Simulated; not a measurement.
# BiSb (model cell, started as rocksalt type): a soft mode frozen in, part 3 of 3

Wanted: the energy along a soft mode of BiSb (model cell, started as rocksalt type) and the structure at the end.

DFT PBE, scalar-relativistic, plane waves, PAW.

So far. Step 5 (Energy along the mode, all amplitudes (two of the runs …): The lowest of the steps tried is at 0.22 Å, 26.9 meV/atom below the parent; the bottom of the well need not coincide with a step. Step 7 (The new phase in its own primitive cell): The largest force component left is 0.43 meV/Å and the pressure is -0.003 GPa, within the tolerances set. The cell now holds 34.42 Å³/atom. The relaxed cell has a = 4.488, c = 11.841 Å (conventional setting).

The structure was built from a prototype and need not be the compound's stable phase.

In doubt: the program warns that the response may not be converged on this k-mesh, which bears on the force constants and all frequencies.

**8. Modes of the new phase, k-mesh 9×9×9, occupations fixed**

A relaxed structure may still be a saddle point, so its zone-centre modes are computed. The response to a homogeneous field gives the Born charges and the dielectric tensor.

The input, input.yaml:

```yaml
crystal:
  lattice:
    - [2.2437621241, 1.2954366663, 3.9469653993]
    - [-2.2437621241, 1.2954366663, 3.9469653993]
    - [0.0, -2.5908733327, 3.9469653993]
  atoms:
    - { symbol: Sb, position: [0.0210126035, 0.0210126035, 0.0210126035] }
    - { symbol: Bi, position: [0.4872761407, 0.4872761407, 0.4872761407] }
kpoints:
  mp_grid: { grid: [9, 9, 9] }
hamiltonian:
  xc: pbe
scf:
  occupations: { method: fixed }
output:
  eigenvalues: true
phonons:
  method: dfpt
  dielectric: true
  rigid_motions: translations
```

On the command line:

```
> dft run input.yaml --threads 4 --pin off --max-ram 7168MiB --backend cpu --events-out ev --progress --plain --runs-dir out
```

Numbers of over 12 decimals in the logs are rounded to 6 here.

The log of the run:

```text
[...]
Crystal: 2 atoms, lattice volume = 68.835 Å³
Basis set: ecut = 420 eV, 1321 PW (Γ), exchange–correlation on 64×64×64 points (8 copies of the dense FFT grid, shifted against one another)
Bands: 19, of which v1, the nominal top of the filled ones, is band 15 counted from 1 (14 counted from 0)
Symmetry: 6 space group operations
k-points: 205 of 729 (irreducible under 2 space group operations, time reversal used)
[...]
SCF iter   1: F=—  HF=-18881.062312 eV  |F-HF|=—  |Δ(HF+E_count)|=         —  Δρ=1.46e-3  dr2=1.69e-3  ethr=1.77e-3  ⟨swp⟩=5.0  Hψ=16470  notcnv=0  defer=400
[...]
SCF iter   9: F=-18881.060460 eV  HF=-18881.060460 eV  |F-HF|=7.28e-12  |Δ(HF+E_count)|=  5.57e-10  Δρ=2.65e-7  dr2=3.86e-11  ethr=1.00e-12  ⟨swp⟩=7.9  Hψ=28377  notcnv=0
SCF 1 converged in 9 iterations: F = -18881.060460 eV  dr2 = 3.86e-11
[...]
NSCF: frozen V_eff on 205 k-points
[...]
DFPT response loops at Γ: preconditioner auto → Resta (q_TF=auto, 2.376 Å⁻¹)  ε∞=14.2 (no band partly filled); β = 1.00, the filter's whole step (`scf.mixing.beta` (0.50) is not read by the response loops at its default; to damp them type it under 1.00, their step now; it binds the ground state too); Broyden in place of MSR1
── the response to a field inside a basis, on 16×16×16 k-points: an SCF that follows is theirs, and a resumed run solves both again ──
Bands: 16, of which v1, the nominal top of the filled ones, is band 15 counted from 1 (14 counted from 0)
k-points: 408 of 4096 (time reversal used)
[...]
Eigensolver: Dense (408 Hₖ)
SCF iter   1: F=—  HF=-18881.049176 eV  |F-HF|=—  |Δ(HF+E_count)|=         —  Δρ=2.67e-4  dr2=8.84e-5  ethr=1.00e-1
[...]
SCF iter   5: F=-18881.049157 eV  HF=-18881.049157 eV  |F-HF|=5.23e-9  |Δ(HF+E_count)|=   2.84e-8  Δρ=4.67e-6  dr2=6.60e-9  ethr=8.75e-10
SCF 1 converged in 5 iterations: F = -18881.049157 eV  dr2 = 6.60e-9
[...]
WARN: field response: inside a basis, on 16×16×16 points, no mesh in reach settles it: take ε∞, Z* and everything formed from them with what they may err, as stated (eps_inf_uncertainty, zstar_uncertainty_e), and compare with field_mesh: kpoints on a denser kpoints.mp_grid
WARN: field response: ε∞ stands inside a basis, on 16×16×16 points; the force constants stand on the 9×9×9 k-mesh, whose period is 3.45 times the interband length at k = (0.3333, 0.3333, 0.4444), direct gap 0.743 eV, under 14: take them and everything formed from them as unconverged, and compare with a denser kpoints.mp_grid
SCF converged after 9 iterations
Free energy (F): -18881.060460 eV
[...]
Internal energy: -18881.060460 eV  (E = F + TS)
E sigma→0 (E₀):  -18881.060460 eV
Fermi energy:    8.887931 eV
[...]
--- Band table (eV; the first three rows and the last of 205) ---
  k-point 0: bands = [... 11 lower, 2.8591, 7.4553, 7.7576, 7.7576, 11.3531, 11.8806, 11.8806, 14.6286]
  k-point 1: bands = [... 11 lower, 2.5399, 7.5060, 7.7343, 7.7819, 11.2018, 11.4936, 11.6112, 14.1449]
  k-point 2: bands = [... 11 lower, 1.7453, 7.5169, 7.6889, 7.9685, 10.4778, 10.8954, 11.0016, 14.1514]
  k-point 204: bands = [... 11 lower, 0.2578, 6.7562, 7.8799, 8.5409, 9.8909, 10.1589, 11.5064, 15.5836]
--- Phonons (Γ-DFPT): 4 representative perturbations + reference, on 205 of 729 k-points (Σ response iterations 12) ---
  k mesh reduced under 2 symmetry operations, with k and −k counted as one. Each operation leaves every solved perturbation unchanged. A smaller set is not considered because the run solves the response to a homogeneous field
  ASR residual: 2.955e-4 → 0.000e0 eV/Å²; symmetrization residual: 3.265e-5 eV/Å²
  ASR residual per site (eV/Å²): 3.38e-5 2.96e-4
  Γ frequencies (cm⁻¹): 0.00 0.00 0.00 91.73 91.73 124.71
  ε∞ (high-frequency dielectric tensor):
      114.575916     0.000000     0.000000
        0.000000   114.575916     0.000000
        0.000000     0.000000    68.472272
  ε⁰ (static dielectric tensor: ions relaxed, cell fixed):
      142.659914    -0.000000     0.000000
       -0.000000   142.659914     0.000000
        0.000000     0.000000    68.715950
  ε⁰ − ε∞ (ionic part):
       28.083999    -0.000000     0.000000
       -0.000000    28.083999     0.000000
        0.000000     0.000000     0.243678
  softest optical mode at Γ: 91.73 cm⁻¹; the repairs (sum rule, projections) moved no ω² at Γ by more than (0.91 cm⁻¹)²
  Born effective charges Z* (e; rows j = field, columns β = displacement):
    site 0:
        -5.04299    0.00000    0.00000
         0.00000   -5.04299   -0.00000
        -0.00000   -0.00000   -0.63867
    site 1:
         5.04299   -0.00000   -0.00000
        -0.00000    5.04299    0.00000
         0.00000    0.00000    0.63867
  Z* charge neutrality: 9.858e-2 e pre-enforcement
  solved inside a basis spanned on kpoints, on 16×16×16 k-points, which do not settle them: ε∞ is read to err by 3.2e3, Z* by 1.4e2 e (field_mesh: kpoints solves on kpoints); Z* is corrected for what the basis lacks
  optical modes at Γ without the LO–TO term, one row a degenerate level:
      ω (cm⁻¹)  modes    IR ((D/Å)²/amu)
         91.73      2            15.2527
        124.71      1             0.1223
  optical modes at Γ + LO–TO along q̂ = [1.0000, 0.0000, 0.0000]:
      ω (cm⁻¹)  modes    IR ((D/Å)²/amu)
         91.73      1             7.6263
        102.35      1             7.6263
        124.71      1             0.1223
  optical modes at Γ + LO–TO along q̂ = [0.0000, 1.0000, 0.0000]:
      ω (cm⁻¹)  modes    IR ((D/Å)²/amu)
         91.73      1             7.6263
        102.35      1             7.6263
        124.71      1             0.1223
  optical modes at Γ + LO–TO along q̂ = [0.0000, 0.0000, 1.0000]:
      ω (cm⁻¹)  modes    IR ((D/Å)²/amu)
         91.73      2            15.2527
        124.93      1             0.1223
```

Wall time 96 s (4 threads of Arm Neoverse V2, shared host); peak memory 1.6 GiB; 6.1 min of CPU time.

Numbers from this step:

```yaml
sum_rule_residual_before_enforcement: 2.96e-4 eV/Å²
miss_of_the_charge_sum_rule: 0.09858 e
estimated_error_of_the_dielectric_tensor: 3185
estimated_error_of_the_born_charges: 141.4 e
point_group: 3m
highest_optical_mode_at_the_zone_centre_no_lo_to_term: 124.7 cm⁻¹
lowest_optical_zone_centre_mode: 91.73 cm⁻¹
mean_high_frequency_dielectric_constant: 99.21
largest_born_charge_third_of_the_trace: -3.575 e
mean_static_dielectric_constant: 118.0
top_of_the_zone_centre_spectrum_with_the_field: 124.9 cm⁻¹
```

Patterns of degenerate modes are one choice out of their space. The modes at Γ (shares of kinetic energy by element, %):

```tsv
mode	frequency (cm⁻¹)	symmetry	Sb %	Bi %
1	0.0	acoustic	37	63
2	0.0	acoustic	37	63
3	0.0	acoustic	37	63
4	91.7	E	63	37
5	91.7	E	63	37
6	124.7	A1	63	37
```

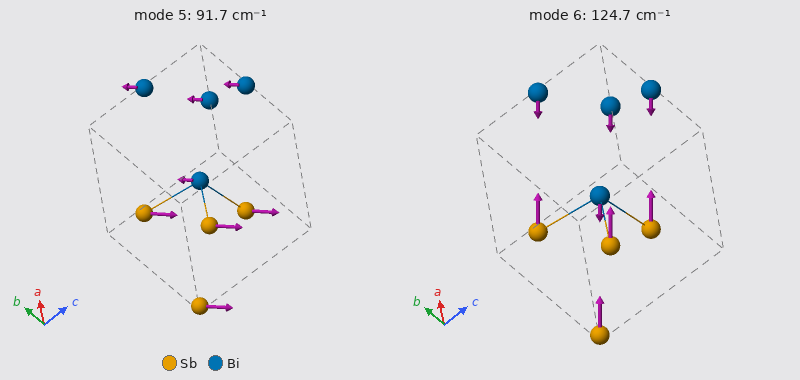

Displacement patterns of modes 5 and 6 at Γ; arrows are exaggerated. Bonds to atoms that aren't drawn are left out.

High-frequency dielectric tensor, which the program warns is not settled by the k meshes in reach. Tensor:

```tsv
	x	y	z
x	114.6	0	0
y	0	114.6	0
z	0	0	68.47
```

Static dielectric tensor, which the program warns is not settled by the k meshes in reach. Tensor:

```tsv
	x	y	z
x	142.7	0	0
y	0	142.7	0
z	0	0	68.72
```

Optical modes at the zone centre, without and with the macroscopic field of the longitudinal modes; each column is sorted by frequency, so a row need not hold one and the same mode. Modes with and without the field, by row:

```tsv
rank among optical modes	no field (cm⁻¹)	q along (1, 0, 0) (cm⁻¹)	q along (0, 0, 1) (cm⁻¹)
1	91.7	91.7	91.7
2	91.7	102.3	91.7
3	124.7	124.7	124.9
```

Born charge (rows field, columns displacement) (e), principal values of the symmetric part by kind of site:

```tsv
atom	atoms with these values	low	middle	high	mean
Sb1	1	-5.04	-5.04	-0.64	-3.57
Bi2	1	0.64	5.04	5.04	3.57
```

In full for Bi2:

```
5.04 0.00 0.00
0.00 5.04 0.00
0.00 0.00 0.64
```

Transverse modes. Infrared lines, with heights relative to the strongest:

```tsv
position (cm⁻¹)	label	relative intensity
92	E	100
125	A1	0.8
```

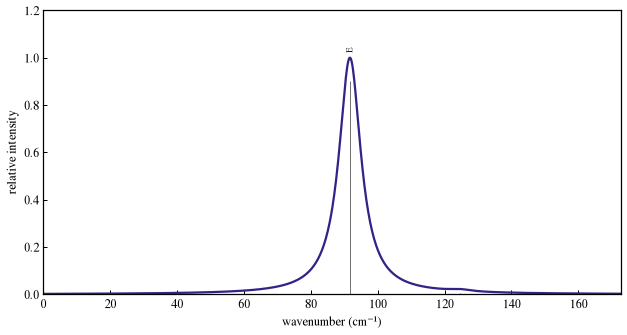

The infrared spectrum, broadened with Lorentzians of width 8 cm⁻¹; bars mark the lines.

Before it was imposed, the acoustic sum rule was missed by 3.0e-4 eV/Å² and the charge sum rule by 0.099 e. The charge miss is large and points to the mesh or the basis. The lowest optical mode is real, 91.7 cm⁻¹.

The log warns of the k mesh: “the force constants stand on the 9×9×9 k-mesh, whose period is 3.45 times the interband length at k = (0.3333, 0.3333, 0.4444), direct gap 0.743 eV, under 14: take them and everything formed from them as unconverged”.

**9. Results**

```
unstable mode of the parent                                                      : q = (0, 0, 0), 112i cm⁻¹
depth at the lowest point sampled                                                : 26.9 meV/atom
largest atomic shift at that point                                               : 0.22 Å
space group reached (within 0.01 Å)                                              : R3m
energy gained over the parent (first relaxation, on the mesh of the frozen mode) : 45.2 meV/atom
volume per atom, phase reached                                                   : 34.4 Å³
gap on the k-mesh, phase reached                                                 : 0.299 eV
lowest optical zone-centre mode, phase reached                                   : 91.7 cm⁻¹
highest optical mode at the zone centre (no LO-TO term), phase reached           : 125 cm⁻¹
```

In words: Along this mode the structure falls into R3m, 45.2 meV/atom below the parent. At the parent's cell the well is 26.89 meV/atom deep on the steps tried, with its lowest point at a shift of 0.22 Å. Relaxing atoms and cell changes the gain by +18.33 meV/atom against the lowest step (energies at zero smearing). The new phase has no imaginary mode at the zone centre of its cell; other wavevectors were not checked. Of the 3 patterns followed to their end from this parent, this one reaches the lowest energy. Each path keeps the symmetry of its pattern, so a lower phase may lie along a pattern not tried. With the field response the log warns that the k mesh is coarse for the force constants too, so the frequencies may not be converged. With no gap, or one that is small against the smearing, the frequencies hang on the k mesh and the smearing, most of all near Kohn anomalies. In at least one run the field response is not settled by the k meshes in reach, so its dielectric tensor, Born charges and longitudinal modes are rough. Spin-orbit coupling is left out, which can matter for the heavy elements here. A phonon run warned that its eigensolver left some bands unconverged in a pass. The starting cell was built on a prototype and not taken from a measurement, so the phase need not exist.

[Logs are printed without paths, hosts, clocks, repeated set-up lines and the standing remarks that a program may print on its own settings, such as how far it seeks lower states.]

[Hosts, paths, dates, database ids (printed as entryN), source tags and the programs' standing remarks are cut or masked in the printed files.]
